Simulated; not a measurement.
How methods differ on SbHCl (SMILES [Cl][SbH])

The species is SbHCl (3 atoms), meant as a doublet with charge 0. SMILES: `[Cl][SbH]`. The shape is that of a PBE0-D4/def2-TZVP optimisation.

```xyz
3

Cl    1.4336    0.3559    0.8150
Sb   -0.6275    0.6308   -0.2723
H    -0.8170   -1.0515   -0.5560
```

Quantity: the energy change with the Sb2–H3 bond stretched from 1.717 to 3.433 Å, in eV. The values are calculated.

```json
{"level": "UHF/STO-3G", "kind": "Hartree–Fock", "program": "unnamed code", "value (eV)": "2.67", "less FCI/STO-3G": "-0.50", "CPU time (all runs)": "2.9 s"}
{"level": "UBHLYP/STO-3G", "kind": "global hybrid", "program": "unnamed code", "value (eV)": "3.65", "less FCI/STO-3G": "+0.48", "CPU time (all runs)": "14 s"}
{"level": "U-wB97X/STO-3G", "kind": "range-separated hybrid", "program": "unnamed code", "value (eV)": "3.73", "less FCI/STO-3G": "+0.56", "CPU time (all runs)": "89 s"}
{"level": "UB2PLYP/STO-3G", "kind": "double hybrid", "program": "unnamed code", "value (eV)": "3.53", "less FCI/STO-3G": "+0.36", "CPU time (all runs)": "19 s"}
{"level": "RPA@PBE/STO-3G", "kind": "RPA", "program": "unnamed code", "value (eV)": "3.39", "less FCI/STO-3G": "+0.22", "CPU time (all runs)": "16 s"}
{"level": "UMP2/STO-3G", "kind": "perturbation theory", "program": "unnamed code", "value (eV)": "3.01", "less FCI/STO-3G": "-0.16", "CPU time (all runs)": "4 s"}
{"level": "UBCCD(T)/STO-3G", "kind": "coupled cluster or CI", "program": "unnamed code", "value (eV)": "3.19", "less FCI/STO-3G": "+0.02", "CPU time (all runs)": "4.4 s"}
{"level": "UCCSDT/STO-3G", "kind": "coupled cluster or CI", "program": "unnamed code", "value (eV)": "3.18", "less FCI/STO-3G": "+0.01", "CPU time (all runs)": "5.2 s"}
{"level": "FCI/STO-3G", "kind": "exact in the basis", "program": "unnamed code", "value (eV)": "3.17", "less FCI/STO-3G": "0.00", "CPU time (all runs)": "5.3 s"}
```

FCI/STO-3G is exact within its basis and frozen core, so for wave-function methods in that basis the difference is their error; functionals converge differently with the basis, so for them it is only a difference. All-electron rows without a relativistic Hamiltonian named are non-relativistic. The first shape isn't each level's own minimum. The values span 2.67 to 3.73 eV. Spin contamination of the reference (⟨S²⟩ at least 0.1 too high) touches UHF/STO-3G, UBHLYP/STO-3G, U-wB97X/STO-3G, UB2PLYP/STO-3G, RPA@PBE/STO-3G, UMP2/STO-3G, UBCCD(T)/STO-3G, UCCSDT/STO-3G. All rows use very small basis sets, so even the best lies far from the true value. In the correlated wave-function rows the outer d shell of Sb is correlated, in sets not made for it. Times are those of the runs behind each value, whatever else they computed, on shared processors: orders of magnitude only.

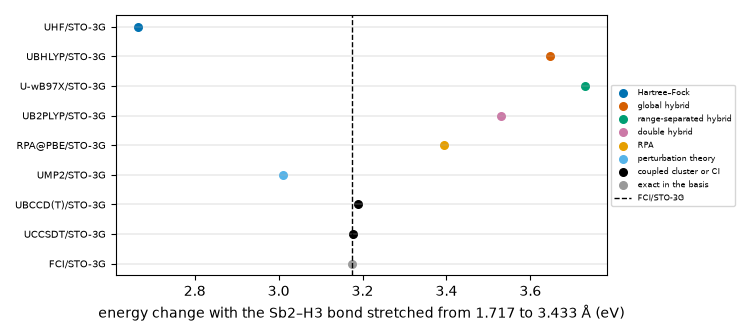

The values of the table, level by level.

Hardware for the timed runs behind this: one thread of Arm Neoverse V1. The hosts were shared, and the program was a development build.
